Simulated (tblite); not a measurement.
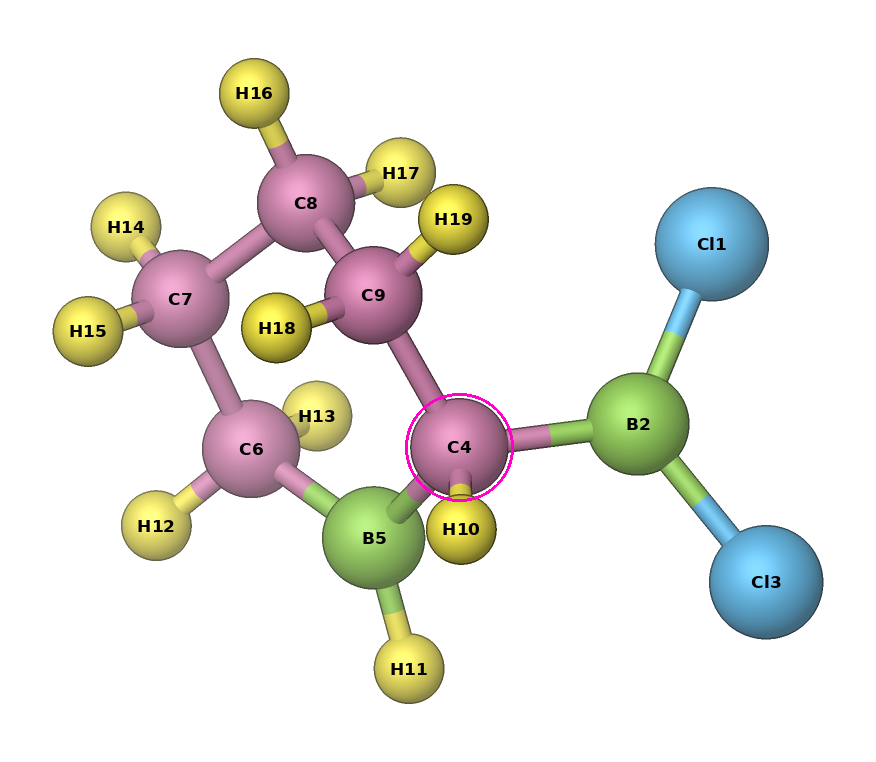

Distant atoms are faded towards the background colour. Circles mark the stereogenic atoms. The geometry was computed by an optimisation with GFN2-xTB. A GFN2-xTB frequency run at this geometry shows a minimum.

What are the Cahn–Ingold–Prelog descriptors?

C4: S (priorities C9 > B2 > B5 > H10).

Give a SMILES with the stereochemistry.

ClB(Cl)[C@@H]1BCCCC1

Timing: the GFN2-xTB harmonic vibrations run behind this (19 atoms in its input) took 1.5 s of wall time on one thread of Arm Neoverse N1, with a peak memory of 0.18 GiB. The host was shared, so the time is rough.
